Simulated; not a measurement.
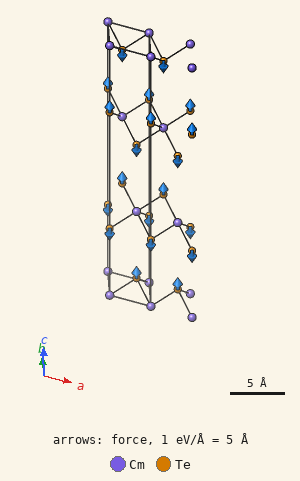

Starting geometry of solid CmTe₂ (built on the CdCl2 type) with the computed forces as blue arrows. The picture is a ball-and-stick view of the conventional cell (3 times the calculation's cell), repeated 2 × 1 × 1 with one cell outlined, seen from a free direction. Lengths and directions refer to the drawn axes.

Case: volume 49.093 Å^3/atom.

Theory: DFT PBE+U, scalar-relativistic, plane waves, PAW. (plane-wave cutoff 420 eV; k-point mesh 8 × 8 × 8; occupations gaussian; smearing width 0.05 eV; U Cm 4.0 eV; collinear spin; cell relaxed at fixed volume; force threshold 0.04 eV/Å; at most 40 steps)

Question: What follows when this structure is relaxed?

Answer: It isn't relaxed: the largest force vector, on Te atoms, is 0.27 eV/Å. The atoms end up moving mostly along the starting forces (cosine between the two patterns 1.00). Over 2 accepted moves (3 points after the start) the energy falls by 6.5 meV per atom. The largest force component goes from 0.27 to 0.002 eV/Å. Pressure: 1.04 GPa at the start and −0.06 GPa at the end. At 1 point the geometry stayed and the basis and grid were re-selected for the new cell (energy shift of less than 0.05 meV per atom at most each time). The largest moves relative to the cell, 0.070 Å, are those of Te atoms. Cm stays in place. The drawn cell changes at constant volume: a = b 4.343 → 4.358 Å (+0.3 %), c 27.043 → 26.861 Å (−0.7 %). Some distances before and after: Cm–Te 3.078 → 3.119 Å. The space group stays R-3m (No. 166). The run may lie on a higher electronic state than the lowest, so the end point isn't shown to be the ground-state structure. The run took 2.1 min on 2 threads of Arm Neoverse V1 (shared host), peak memory 0.94 GiB.
